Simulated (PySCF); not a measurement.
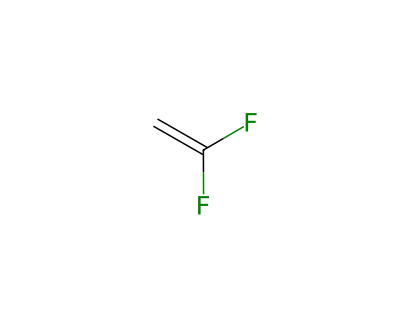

Figure made from data computed with PySCF.

Skeletal drawing of a molecule.

Question: Transcribe the drawing into SMILES.

Answer: C=C(F)F

Question: Give the formula, hydrogens included.

Answer: C2H2F2.

Time and hardware: the PBE0-D3(BJ)/def2-SVP geometry optimisation behind this (6 atoms in its input) took 7.2 s of wall time on one thread of Arm Neoverse V1, with a peak memory of 0.28 GiB. The host was shared with other jobs.
